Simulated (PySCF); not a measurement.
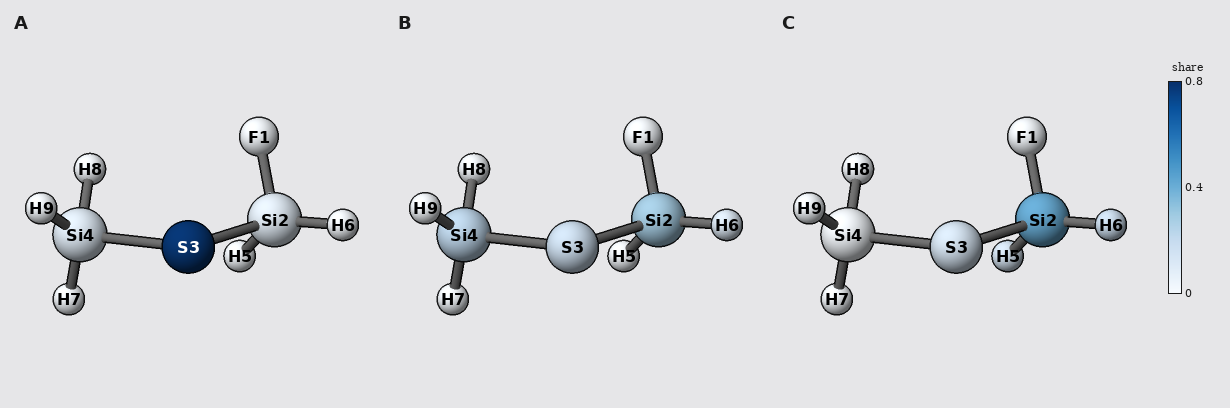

Each panel colours the atoms by their Löwdin share in one orbital (up to four of the largest shares; other atoms are shown as zero). Geometry: a frame of a GFN2-xTB molecular-dynamics simulation, not a minimum. Level of theory: PBE0/def2-SVPD (PySCF 2.14.0).

### The panels show the HOMO, LUMO, LUMO+1, in some order. Which is which?

A: HOMO, −7.05 eV; S3 0.78, Si4 0.08, Si2 0.07
B: LUMO, −0.72 eV; Si2 0.28, Si4 0.21, S3 0.15, H6 0.09
C: LUMO+1, −0.44 eV; Si2 0.41, H6 0.16, H5 0.12, S3 0.12

Cost: the TDDFT PBE0/def2-SVPD run behind this (9 atoms in its input) took 7.2 s of wall time on one thread of Arm Neoverse V2, with a peak memory of 0.63 GiB. The host was shared with other jobs, which can slow a run.
